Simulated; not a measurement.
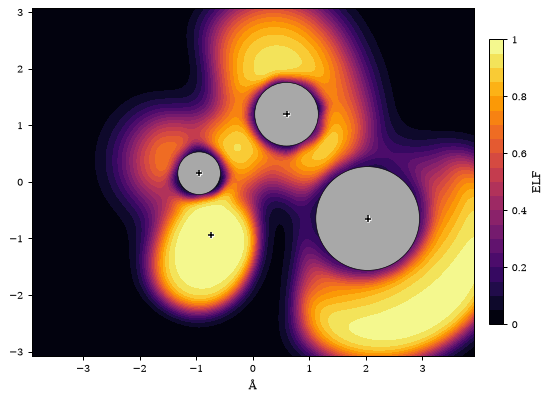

The ELF on a plane through atoms (crosses mark nuclei in the plane; grey discs cover the cores).

The calculation used isolated molecule in a Gaussian basis; Kohn-Sham density functional theory, functional PBE0.

Candidates:
A. CH$_{6}$BNaOSi
B. C$_{2}$H$_{7}$FSn
C. CH$_{3}$GaS

**Which system is this?**

Candidate C: CH$_{3}$GaS on the plane of atoms C1, S3 and Ga2, which holds C, Ga, S and H. C–S (1.86 Å): the ELF peaks at about 0.90 between the atoms (a shared electron pair). Ga–S (2.34 Å): the ELF peaks at about 0.85 in the valence shell of S, 0.9 Å from its nucleus, and is about 0.70 at the midpoint.

Cost: 3 timed runs behind this (inputs of 6 to 11 atoms) took 3.9 to 11 s of wall time each, on 2 threads of Arm Neoverse V1. The hosts were shared, and the program was a development build.
